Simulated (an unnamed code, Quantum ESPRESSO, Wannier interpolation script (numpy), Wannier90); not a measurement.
# 1T CrI2 monolayer: anomalous Hall and Nernst conductivities from Wannier functions, part 3 of 3

Wanted: a Wannier model of 1T CrI2 monolayer with spin–orbit coupling, checked against the run, and its Hall response.

Quantum ESPRESSO and Wannier90; PBE with U = 3.5 eV on Cr, plane waves, spinors with spin–orbit coupling; Wannier interpolation.

So far. Step 4 (Self-consistent run): The run ends ferromagnetic, in the typed pattern.

## 11. Sums over the zone

Level of this step: Wannier interpolation of PBE+U plane-wave DFT on spinors with spin-orbit coupling, PseudoDojo norm-conserving fully relativistic potentials; rigid bands, intrinsic parts; majority spin along the axis (Wannier interpolation script (numpy)).

Now the model is summed over the zone. Several meshes show the convergence; the finer ones use the symmetry of the state to skip equivalent points.

A script takes Wannier90's subspace and gauge as they are, with no iterations of its own, and reads the exact spin matrices. Pairs of states closer than 0.02 eV are damped in the spin and orbital sums (the key broadening serves the optics alone). Meshes are rounded to multiples of the Wannier mesh, and the results are averaged over the point group, which imposes its zeros and equalities. The cell holds 16.2 Å along the normal, vacuum included. Logs give S/cm of that cell; tables and results give the sheet's conductance, and components with a current or field along the normal have no meaning. The axis is that of the majority spin, which the programs print as a positive magnetization.

File berry.in:

```
seed = w
model = wannier90
reduce_mesh = true
fermi_energy = -0.57089
temperature = 100
threads = 4
electrons = 20
moments = 0.000 0.000 3.934  0.000 -0.000 -0.110  0.000 -0.000 -0.110
meshes = 44 44 1  96 96 1  144 144 1
outer_window = -14.1 15.84
frozen_window = -14.1 2.43
broadening = 0.05
plane = -0.5 -0.5 -0.0  1 0 0  0 1 0
plane_points = 61
node_window = 0.2
node_mesh = 14
```

Launch:

```sh
$ python berry.py berry.in
```

The log of the run:

```text
Wannier interpolation of Berry-phase quantities

 bands 94, functions 28, k-points 16 (4 4 1), neighbours 8
 states in the outer window: 89 to 93; frozen: 21 to 23
 subspace: Omega_I = 33.2339 A^2 [...]; least singular value of the projections 3.43e-01; [...]; share on the trial orbitals 0.9615
 total spread 44.7819 A^2
   n      centre (A)                     spread (A^2)
   1    0.0000    0.0000    8.1050     3.2669
   2    0.0000    0.0000    8.1050     2.8153
   3    0.0000    0.0000    8.1050     0.7627
   4    0.0000    0.0000    8.1050     0.8092
   5    0.0000    0.0000    8.1050     0.7401
   6    0.0000    0.0000    8.1050     0.7834
[...]
sums are averaged over 12 operations of the point group (6 with time reversal)
 Fermi level of the model for 20 electrons at 100 K: -0.4681 eV (+103 meV from the typed one)
 model ready after 1 s

 anomalous Hall conductivity at the Fermi level (S/cm)
   mesh            T = 0: yz          zx          xy    |  T: yz          zx          xy       seconds   points summed
   44   44    1          0.0         0.0        -4.2  |         0.0         0.0        -3.1       0.7      1936
   96   96    1          0.0         0.0        -5.4  |         0.0         0.0        -3.1       0.4       976
  144  144    1          0.0         0.0        -5.2  |         0.0         0.0        -3.0       0.7      2032
 mesh 44 44 1: spin Hall z:xy x:yz y:zx       3.6       1.1      -2.8; orbital      60.2     -23.6     -28.3; Nernst   0.000   0.000  -0.098
 mesh 96 96 1: spin Hall z:xy x:yz y:zx       3.7       1.1      -2.8; orbital      60.1     -23.6     -28.3; Nernst   0.000   0.000  -0.101
 mesh 144 144 1: spin Hall z:xy x:yz y:zx       3.6       1.1      -2.8; orbital      60.1     -23.6     -28.3; Nernst   0.000   0.000  -0.100
 largest part removed by the averaging on the shifted mesh 44 44 1 (noise of model and mesh): ahc 0, shc 0, ohc 0

 at the Fermi level, T = 100 K: states below 20.000, density of states 0.580 /eV a cell
 anomalous Nernst conductivity yz zx xy (A/(m K)):     0.000     0.000    -0.100
 plasma energies xx yy zz (eV):    0.306    0.306    0.000
 spin moment of the model (muB):    0.000    0.000    4.010
 orbital moment about the atoms (muB):   0.0000   0.0000  -0.0409
 spin Hall conductivity ((hbar/e) S/cm); rows current, columns field
   x         2.0        0.0        0.0
             0.0       -2.0        1.1
             0.0        2.8        0.0
   y         0.0       -2.0       -1.1
            -2.0        0.0        0.0
            -2.8        0.0        0.0
   z         0.0        3.6        0.0
            -3.6        0.0        0.0
             0.0        0.0        0.0
 orbital (atom-centred) Hall conductivity ((hbar/e) S/cm); rows current, columns field
   x       -14.8        0.0        0.0
             0.0       14.8      -23.6
             0.0       28.3        0.0
   y         0.0       14.8       23.6
            14.8        0.0        0.0
           -28.3        0.0        0.0
   z         0.0       60.1        0.0
           -60.1        0.0        0.0
             0.0        0.0        0.0
[...]
curvature map on 61 x 61 points: largest |Omega| x y z (A^2)        1.6        1.8       14.0

 touching points of neighbouring bands within 0.2 eV: 0 found (0 s; the search isn't exhaustive)
    k (fractional)              lower band  E-EF (eV)  Chern number

 done after 4 s
```

The job ended after 4.3 s (4 threads of Arm Neoverse V2, shared host; peak memory 0.14 GiB).

Counting electrons on the dense mesh moves the Fermi energy by +103 meV from the typed one; the mesh and smearing of the self-consistent run and the miss of the model all enter. All sums of the script use the moved value.

The model follows the run's bands within 1.5 eV of the Fermi energy to 18 meV r.m.s. and 74 meV at worst, inside the 50 and 400 meV that were set as limits.

On the meshes from coarse to fine the Hall conductance at 100 K reads -0.013, -0.013 and -0.013 e²/h. The value is small.

On the meshes from coarse to fine the spin Hall component z:xy at 100 K reads 0.015, 0.015 and 0.015 (hbar/e) e²/h. The value is small.

T = 100 K, mesh [144, 144, 1]. Table of anomalous Hall conductivity, xy by shift of the Fermi energy, zero at the neutral filling:

```csv
shift of the Fermi energy (eV),"anomalous Hall conductivity, xy (e²/h)"
-1.50,0.292
-1.25,-0.091
-1.00,0
-0.75,-0.016
-0.50,-0.145
-0.25,-0.156
0.00,-0.0130
0.25,0.001
0.50,0
```

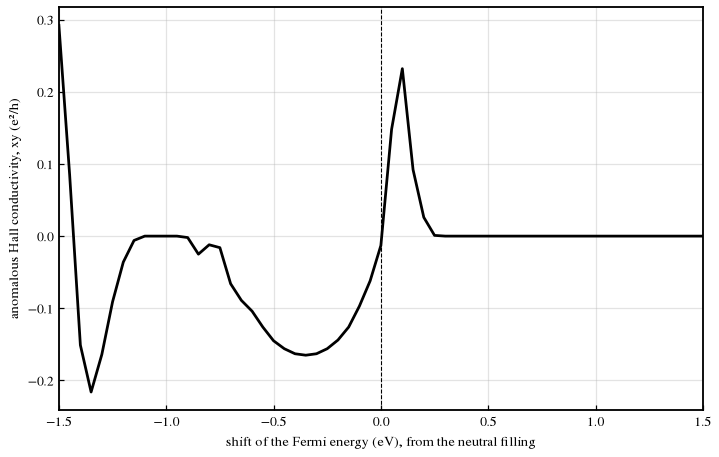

Anomalous Hall conductivity, xy against shift of the Fermi energy.

Bands and moments of 0 K. The anomalous Nernst conductivity, xy by T:

```csv
T (K),"anomalous Nernst conductivity, xy (nA/K)"
50,-0.057
100,-0.162
150,-0.271
200,-0.365
300,-0.49
400,-0.541
500,-0.553
```

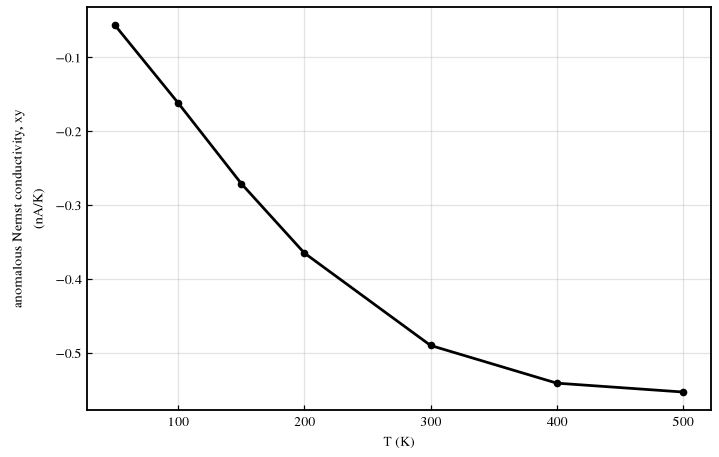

Anomalous Nernst conductivity, xy against T.

T = 100 K, mesh [144, 144, 1]. The spin Hall conductivity, z:xy by shift of the Fermi energy, zero at the neutral filling:

```csv
shift of the Fermi energy (eV),"spin Hall conductivity, z:xy ((hbar/e) e²/h)"
-1.4,0.432
-1.2,0.0250
-1.0,0.006
-0.8,0.017
-0.6,0.0640
-0.4,0.094
-0.2,0.082
0.0,0.0150
0.2,-0.01
0.4,-0.002
0.6,-0.002
0.8,-0.002
1.0,-0.002
1.2,-0.002
1.4,-0.002
```

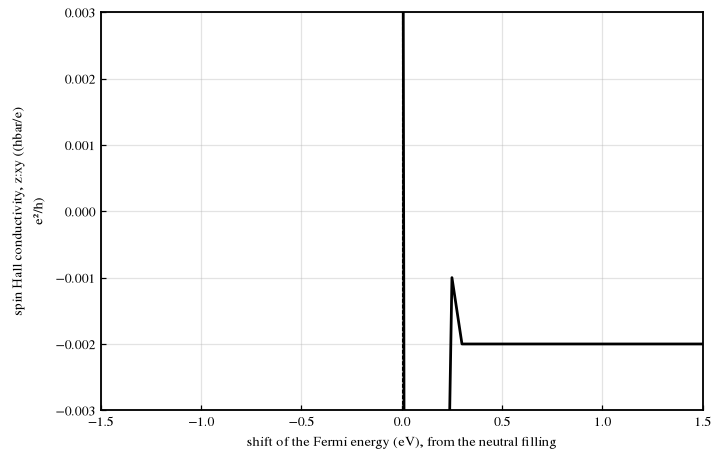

Spin Hall conductivity, z:xy, plotted against shift of the Fermi energy. Below 1 eV the curve runs off the scale.

The orbital current is built from atom-centred L of all projected shells; its size, and at times its sign, hang on that choice and on the model.

T = 100 K, mesh [144, 144, 1]. Orbital Hall conductivity, z:xy against shift of the Fermi energy, zero at the neutral filling:

```csv
shift of the Fermi energy (eV),"orbital Hall conductivity, z:xy ((hbar/e) e²/h)"
-1.50,0.519
-1.25,-0.347
-1.00,-0.388
-0.75,-0.315
-0.50,-0.057
-0.25,0.106
0.00,0.251
0.25,-0.035
0.50,-0.036
0.75,-0.036
1.00,-0.036
1.25,-0.036
1.50,-0.036
```

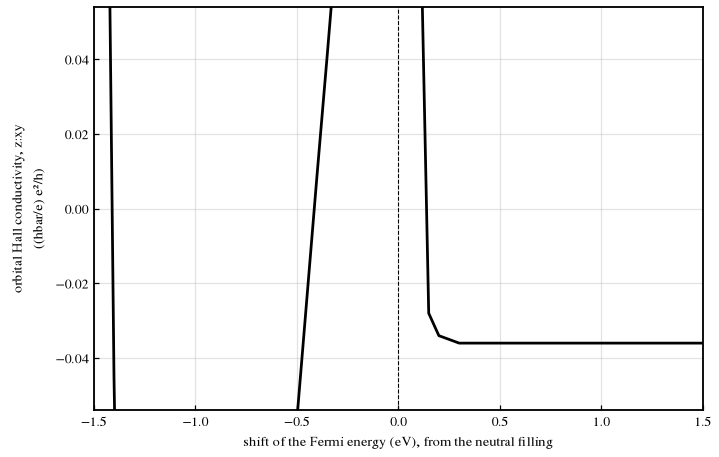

Orbital Hall conductivity, z:xy, plotted against shift of the Fermi energy. Below 1 eV the curve runs off the scale.

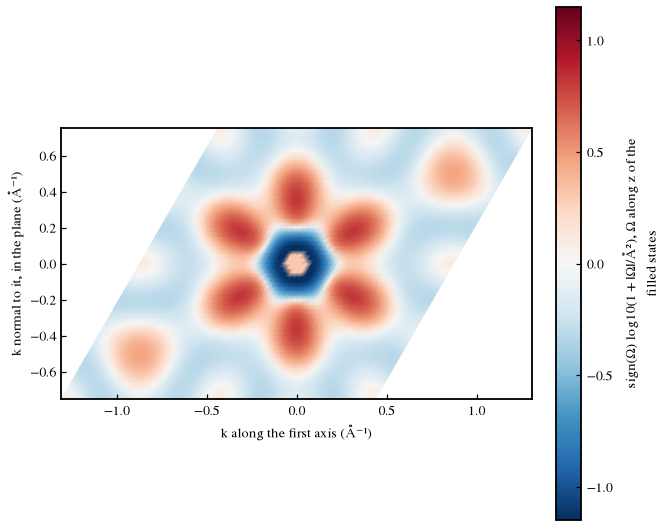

Sign(Ω) log10(1 + |Ω|/Å²), Ω along z of the filled states over k along [1.0, 0.0, 0.0] and k along [0.0, 1.0, 0.0].

## 12. What came out

```json
{
  "state": "ferromagnetic",
  "anomalous Hall conductivity at 100 K, σ_xy": "-0.013 e²/h",
  "anomalous Nernst conductivity at 100 K, α_xy": "-0.163 nA/K",
  "spin Hall conductivity z:xy (spin:current,field) at 100 K": "0.015 (hbar/e) e²/h",
  "Wannier functions": "28, miss along the path 18 meV r.m.s. near the Fermi energy"
}
```

What this shows: At 100 K the intrinsic Hall conductivity of the sheet is -0.013 e²/h. The spin Hall conductivity z:xy is 0.015 (hbar/e) e²/h. A shift of the Fermi energy by ±0.1 eV moves the largest component between -0.097 and 0.232 e²/h, so doping, disorder or another functional can change it much. The curvature on the map reaches about 14 Å². In the results only the spin Hall component with the spin along the moments is given; where spin–orbit splittings are small, it also hangs on the damping of close pairs (0.02 eV here). Only the intrinsic part is computed; wherever there are carriers, scattering adds side-jump and skew parts of either sign. The typed magnetic state was kept; it was not shown to be the lowest, and a real sample may order otherwise.

[Logs and program files are shortened in this print: banners, set-up blocks, solver, clock and traceback lines can be left out without a mark of their own.]

[Logs are printed without paths, hosts, clocks, repeated set-up lines and the standing remarks that a program may print on its own settings, such as how far it seeks lower states.]

[Hosts, paths, dates, database ids (printed as entryN), source tags and the programs' standing remarks are cut or masked in the printed files.]

[Where a cell is said to come from a database of computed structures, the database is the Materials Project.]

[Lattice constants of own cells that a recipe calls measured were typed without a cited source.]

[This study's Quantum ESPRESSO runs used version 7.5.]
